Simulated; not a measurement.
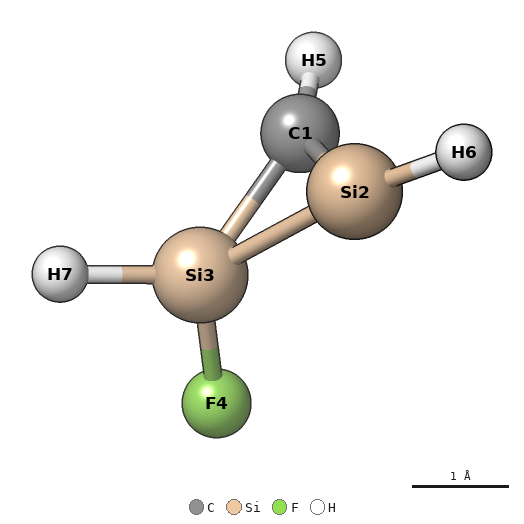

Numbered structure. The geometry was computed by an optimisation with PBE-D4/def2-SVP. No frequency run is at hand to confirm it as a minimum.

Give these bond angles: Si2–C1–Si3, Si2–C1–H5, Si3–C1–H5, C1–Si2–Si3, C1–Si2–H6, Si3–Si2–H6, C1–Si3–Si2, C1–Si3–F4, C1–Si3–H7, Si2–Si3–F4, Si2–Si3–H7, F4–Si3–H7.

| angle | degrees |
| --- | --- |
| Si2–C1–Si3 | 76.4 |
| Si2–C1–H5 | 145.3 |
| Si3–C1–H5 | 138.3 |
| C1–Si2–Si3 | 53.5 |
| C1–Si2–H6 | 132.3 |
| Si3–Si2–H6 | 172.6 |
| C1–Si3–Si2 | 50.1 |
| C1–Si3–F4 | 120.5 |
| C1–Si3–H7 | 125.8 |
| Si2–Si3–F4 | 124.3 |
| Si2–Si3–H7 | 126.2 |
| F4–Si3–H7 | 103.1 |

Cost: the calculation behind this (7 atoms in its input) took 22 s of wall time on 2 threads of Intel Xeon Platinum 8488C. The host was shared with other jobs. The program was a development build.
